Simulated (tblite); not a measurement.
# Dissociation calculation, with input and output: C₂H₆BBrSi

System: C₂H₆BBrSi.
Method: IPEA1-xTB, R-SCC (tblite 0.8.0).

The geometry comes from this level: GFN2-xTB.

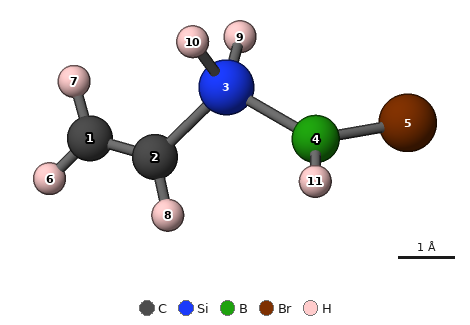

The input geometry (ball-and-stick view, seen at a tilt; atoms are numbered from 1 in the order of the input). Bond lengths as drawn: B–Br 1.86 Å, B–H 1.18 Å, B–Si 1.97 Å, C–C 1.32 Å, C–H 1.08 Å, C–Si 1.89 Å and H–Si 1.47 to 1.48 Å.

**Input file (xtb_job.py)**
```python
# IPEA1-xTB bond snapping energies
import json
import numpy as np
from tblite.interface import Calculator

symbols = ["C", "C", "Si", "B", "Br", "H", "H", "H", "H", "H", "H"]
numbers = np.array([6, 6, 14, 5, 35, 1, 1, 1, 1, 1, 1])
positions = np.array([
    [-0.882280, 1.576650, 1.290190],
    [-0.771000, 0.430090, 0.639880],
    [0.775160, -0.079350, -0.327260],
    [0.496170, -1.843120, -1.168150],
    [0.609910, -2.066510, -3.015920],
    [-1.768140, 1.853580, 1.842680],
    [-0.081650, 2.298170, 1.298080],
    [-1.610510, -0.256190, 0.668990],
    [1.070930, 1.001570, -1.284830],
    [1.910450, -0.096170, 0.615610],
    [0.250960, -2.818710, -0.559270],
]) / 0.529177210903  # angstrom to bohr

def run(atoms, charge, uhf):
    tb = Calculator("IPEA1-xTB", numbers[atoms], positions[atoms], charge=charge, uhf=uhf)
    tb.set("verbosity", 0)
    return tb.singlepoint()

res = run(list(range(len(numbers))), 0, 0)
a, b = [0, 1, 2, 3, 4, 5, 6, 7, 9, 10], [8]  # atoms on either side of the bond
channels = [[0, 1, 0, 1], [1, 0, -1, 0]]  # charge and unpaired electrons of a, then of b
print(f"whole molecule: E = {res.get('energy'):.8f} Eh")
print("fragment a:", " ".join(symbols[i] for i in a), "  fragment b:", " ".join(symbols[i] for i in b))
de = []
for qa, na, qb, nb in channels:
    ea, eb = run(a, qa, na).get("energy"), run(b, qb, nb).get("energy")
    de.append(float(ea + eb - res.get("energy")))
    print(f"a({qa:+d}, {na}) + b({qb:+d}, {nb}): E(a) = {ea:.6f}, E(b) = {eb:.6f} Eh, snapping energy {de[-1] * 627.5095:.3f} kcal/mol")
out = {k: np.asarray(res.get(k)).tolist() for k in ("energy", "gradient", "charges", "dipole", "orbital-energies", "orbital-occupations")}
out.update(symbols=symbols, positions=(positions * 0.529177210903).tolist(), snap=de)
json.dump(out, open("results.json", "w"))
```

Run on 1 thread of Intel Xeon @ 2.50GHz (Skylake/Cascade Lake), 189 GiB of memory available, shared host.

Launch command:
```bash
python xtb_job.py
```

**What the program printed**
```
whole molecule: E = -15.51878653 Eh
fragment a: C C Si B Br H H H H H   fragment b: H
a(+0, 1) + b(+0, 1): E(a) = -14.866411, E(b) = -0.386674 Eh, snapping energy 166.730 kcal/mol
a(+1, 0) + b(-1, 0): E(a) = -14.453370, E(b) = -0.620929 Eh, snapping energy 278.920 kcal/mol
```

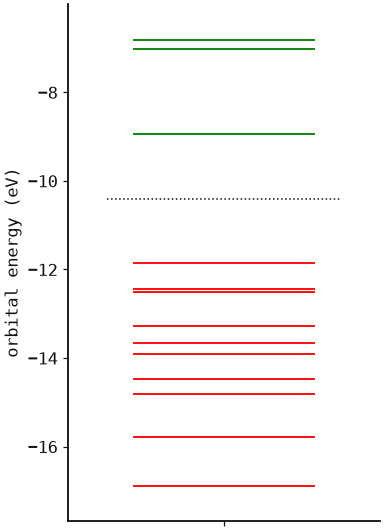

Orbital energies near the frontier; the dotted line parts filled from empty levels, and levels within 0.02 eV of each other stand side by side. Highest filled −11.86 eV, lowest empty −8.94 eV, 2.92 eV apart.

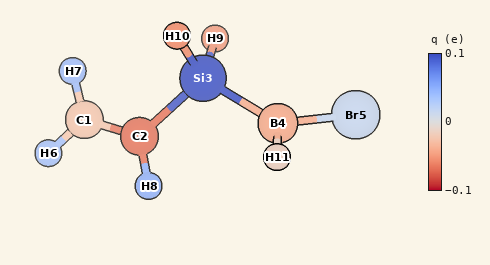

Mulliken charges, as the colour of each atom (ball-and-stick view, seen at a tilt; atoms are numbered from 1 in the order of the input). By element: C −0.07 to −0.03, Si +0.10, B −0.04, Br +0.02 and H −0.05 to +0.05 e.

**Summary**

| quantity | value |
| --- | --- |
| outcome | converged |
| total energy | −15.518787 hartree |
| basis functions | 45 |
| largest force | 2.326 eV/Å |
| HOMO | −11.86 eV |
| LUMO | −8.94 eV |
| dipole moment | 1.60 D |
| peak memory | 0.069 GiB |

The tblite run behind this (11 atoms in its input) took 0.41 s on one thread of Intel Xeon at 2.5 GHz (Skylake/Cascade Lake). The machine was shared with other jobs.
